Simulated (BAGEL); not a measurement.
**C3H6Cl (SMILES [CH2]CCCl): ROHF/def2-SVP (density fitting with qzvpp-jkfit)**

Aim: the energy change on altering one bond length of C3H6Cl at ROHF/def2-SVP (density fitting with qzvpp-jkfit), from 2 runs. 

The calculation is run with BAGEL 1.2.2.

1 further run of the same task is left out (set aside as unsound or not needed).

## (1) The molecule

C3H6Cl has 10 atoms, charge 0, and is taken as a doublet. SMILES: `[CH2]CCCl`. Geometry: relaxed at GFN2-xTB. This is one conformer, not always the lowest.

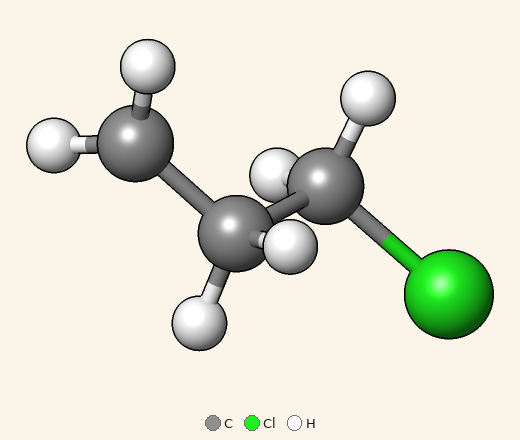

The structure, seen from a chosen angle (carbon grey, chlorine green, hydrogen white).

## (2) A single-point energy at ROHF/def2-SVP (density fitting with qzvpp-jkfit)

Contents of input.json:

```json
{ "bagel": [

{
  "title": "molecule",
  "basis": "svp",
  "df_basis": "qzvpp-jkfit",
  "angstrom": true,
  "geometry": [
    { "atom": "C", "xyz": [   -1.309240,    0.628200,   -0.095870 ] },
    { "atom": "C", "xyz": [   -0.352980,   -0.489010,   -0.143220 ] },
    { "atom": "C", "xyz": [    1.068990,    0.015130,    0.172250 ] },
    { "atom": "Cl", "xyz": [    2.243700,   -1.327310,    0.121800 ] },
    { "atom": "H", "xyz": [   -1.461500,    1.249820,   -0.955980 ] },
    { "atom": "H", "xyz": [   -1.751170,    0.926030,    0.833530 ] },
    { "atom": "H", "xyz": [   -0.335680,   -0.943960,   -1.136270 ] },
    { "atom": "H", "xyz": [   -0.611050,   -1.253030,    0.593710 ] },
    { "atom": "H", "xyz": [    1.392940,    0.751020,   -0.562820 ] },
    { "atom": "H", "xyz": [    1.115990,    0.443110,    1.172870 ] }
  ]
},
{
  "title": "rohf",
  "nopen": 1
},
{
  "title": "print",
  "file": "orbitals.molden",
  "orbitals": true
}

]}
```

Run with:

```
$ BAGEL_NUM_THREADS=1 BAGEL input.json > input.out
```

The log of the run:

```text
* using 1 threads per process

  ===============================================================
  ===============================================================

  *** Geometry ***

  { "atom" : "C", "xyz" : [     -2.474105,      1.187126,     -0.181168 ] },
  { "atom" : "C", "xyz" : [     -0.667036,     -0.924095,     -0.270647 ] },
  { "atom" : "C", "xyz" : [      2.020098,      0.028592,      0.325505 ] },
  { "atom" : "Cl", "xyz" : [      4.239979,     -2.508252,      0.230169 ] },
  { "atom" : "H", "xyz" : [     -2.761835,      2.361818,     -1.806540 ] },
  { "atom" : "H", "xyz" : [     -3.309232,      1.749943,      1.575143 ] },
  { "atom" : "H", "xyz" : [     -0.634343,     -1.783826,     -2.147239 ] },
  { "atom" : "H", "xyz" : [     -1.154717,     -2.367884,      1.121949 ] },
  { "atom" : "H", "xyz" : [      2.632275,      1.419222,     -1.063576 ] },
  { "atom" : "H", "xyz" : [      2.108915,      0.837357,      2.216403 ] },

  Number of auxiliary basis functions:      461

  Since a DF basis is specified, we compute 2- and 3-index integrals:
    o Being stored without compression. Storage requirement is 0.030 GB

  Number of basis functions:       90
  Number of electrons      :       41

    * METHOD: MOLECULE                             0.56

  *** Open-shell HF ***

  === Nuclear Repulsion ===
   150.7953018641

      * DIIS with orbital gradients will be used.

  === ROHF iteration (svp) ===
      0       -576.21254837          0.02269652           0.32
      1       -576.30104267          0.00851459           0.35
      2       -576.31244821          0.00354975           0.28
      3       -576.31452637          0.00094693           0.31
      4       -576.31488140          0.00021717           0.35
      5       -576.31495127          0.00009970           0.34
      6       -576.31495998          0.00002726           0.31
      7       -576.31496518          0.00001205           0.30
      8       -576.31496624          0.00000585           0.27
      9       -576.31496632          0.00000148           0.31
     10       -576.31496648          0.00000060           0.31
     11       -576.31496647          0.00000020           0.32
     12       -576.31496648          0.00000005           0.28
     13       -576.31496649          0.00000002           0.33
     14       -576.31496649          0.00000001           0.26
    * SCF iteration converged.

    * S^2 (ROHF) is 0.7500

    * Permanent dipole moment:
           (    0.572013,    -0.612984,    -0.017729) a.u.

    * METHOD: ROHF                                 5.03

    * METHOD: PRINT                                0.02

  ===============================================================
```

Wall time 6.3 s (1 thread of Intel Xeon at 2.50GHz (Skylake/Cascade Lake), shared host).

## (3) The distorted shape at the same level

Contents of hf.json:

```json
{ "bagel": [

{
  "title": "molecule",
  "basis": "svp",
  "df_basis": "qzvpp-jkfit",
  "angstrom": true,
  "geometry": [
    { "atom": "C", "xyz": [   -1.263565,    0.441726,    0.162146 ] },
    { "atom": "C", "xyz": [   -0.307305,   -0.675484,    0.114796 ] },
    { "atom": "C", "xyz": [    1.114665,   -0.171344,    0.430266 ] },
    { "atom": "Cl", "xyz": [    2.289375,   -1.513784,    0.379816 ] },
    { "atom": "H", "xyz": [   -1.461500,    1.249820,   -0.955980 ] },
    { "atom": "H", "xyz": [   -1.705495,    0.739556,    1.091546 ] },
    { "atom": "H", "xyz": [   -0.290005,   -1.130434,   -0.878254 ] },
    { "atom": "H", "xyz": [   -0.565375,   -1.439504,    0.851726 ] },
    { "atom": "H", "xyz": [    1.438615,    0.564546,   -0.304804 ] },
    { "atom": "H", "xyz": [    1.161665,    0.256636,    1.430886 ] }
  ]
},
{
  "title": "rohf",
  "nopen": 1
},
{
  "title": "print",
  "file": "orbitals.molden",
  "orbitals": true
}

]}
```

Run with:

```
$ BAGEL_NUM_THREADS=1 BAGEL hf.json > hf.out
```

The log of the run:

```text
* using 1 threads per process

  ===============================================================
  ===============================================================

  *** Geometry ***

  { "atom" : "C", "xyz" : [     -2.387792,      0.834741,      0.306412 ] },
  { "atom" : "C", "xyz" : [     -0.580722,     -1.276480,      0.216933 ] },
  { "atom" : "C", "xyz" : [      2.106412,     -0.323793,      0.813085 ] },
  { "atom" : "Cl", "xyz" : [      4.326292,     -2.860637,      0.717748 ] },
  { "atom" : "H", "xyz" : [     -2.761835,      2.361818,     -1.806540 ] },
  { "atom" : "H", "xyz" : [     -3.222918,      1.397558,      2.062723 ] },
  { "atom" : "H", "xyz" : [     -0.548030,     -2.136211,     -1.659660 ] },
  { "atom" : "H", "xyz" : [     -1.068404,     -2.720268,      1.609529 ] },
  { "atom" : "H", "xyz" : [      2.718588,      1.066837,     -0.575996 ] },
  { "atom" : "H", "xyz" : [      2.195229,      0.484972,      2.703983 ] },

  Number of auxiliary basis functions:      461

  Since a DF basis is specified, we compute 2- and 3-index integrals:
    o Being stored without compression. Storage requirement is 0.030 GB

  Number of basis functions:       90
  Number of electrons      :       41

    * METHOD: MOLECULE                             0.72

  *** Open-shell HF ***

  === Nuclear Repulsion ===
   149.7170678782

      * DIIS with orbital gradients will be used.

  === ROHF iteration (svp) ===
      0       -576.17001624          0.02233118           0.23
      1       -576.25904024          0.00876200           0.26
      2       -576.27125138          0.00389485           0.27
      3       -576.27374749          0.00098000           0.26
      4       -576.27416773          0.00022208           0.26
      5       -576.27424539          0.00010531           0.28
      6       -576.27425563          0.00002958           0.26
      7       -576.27426181          0.00001482           0.28
      8       -576.27426300          0.00000713           0.29
      9       -576.27426336          0.00000254           0.28
     10       -576.27426363          0.00000117           0.25
     11       -576.27426367          0.00000042           0.32
     12       -576.27426371          0.00000017           0.27
     13       -576.27426372          0.00000007           0.26
     14       -576.27426373          0.00000003           0.25
     15       -576.27426373          0.00000002           0.29
     16       -576.27426373          0.00000001           0.26
    * SCF iteration converged.

    * S^2 (ROHF) is 0.7500

    * Permanent dipole moment:
           (    0.534701,    -0.546634,    -0.079485) a.u.

    * METHOD: ROHF                                 4.93

    * METHOD: PRINT                                0.02

  ===============================================================
```

It took 6.3 s on 1 thread of Intel Xeon at 2.50GHz (Skylake/Cascade Lake), shared host.

## (4) Summary of results

At ROHF/def2-SVP (density fitting with qzvpp-jkfit):

| quantity | value |
| --- | --- |
| first shape: total energy | -576.31497 Eh |
| first shape: dipole moment | 2.13 D |
| first shape: ⟨S²⟩ | 0.750 |
| distorted shape: total energy | -576.27426 Eh |
| distorted shape: dipole moment | 1.95 D |
| distorted shape: ⟨S²⟩ | 0.750 |
| energy change with the C1–H5 bond stretched from 1.072 to 1.394 Å | 1.108 eV |

**Reading.** With the C1–H5 bond stretched from 1.072 to 1.394 Å the energy rises by 1.11 eV (107 kJ/mol). The first shape isn't relaxed at this level, so the change isn't measured from a minimum.
